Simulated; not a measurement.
# Amorphous Ge₃₀Se₇₀: density of states by PBE, r²SCAN and HSE06

Amorphous Ge₃₀Se₇₀. The cell has 80 atoms. It was melted and quenched with a machine-learned potential, then relaxed with PBE. The same atoms were then run with PBE, r²SCAN and HSE06, each at the Γ point alone. Each curve has its zero at its own highest filled level.

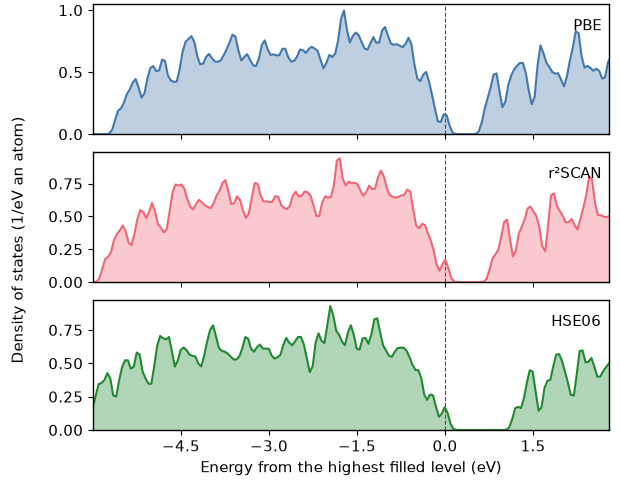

| functional | gap (eV) |
| --- | --- |
| PBE | 0.69 |
| r²SCAN | 0.82 |
| HSE06 | 1.22 |

From PBE to HSE06 the gap grows by 0.53 eV, from 0.69 to 1.22 eV.

Values given without a source come from calculations.

Measured cost of the runs behind these results (SCF and DOS, Ge3Se7, 80 atoms, k-mesh 1×1×1), all on 4 threads of Arm Neoverse V2, shared host:

| level | cutoff | wall time |
| --- | --- | --- |
| PBE+D3(BJ) | 420 eV | 41 s |
| HSE06+D3(BJ) | 420 eV | 10 min |
| r2SCAN+D3(BJ) | 500 eV | 94 s |
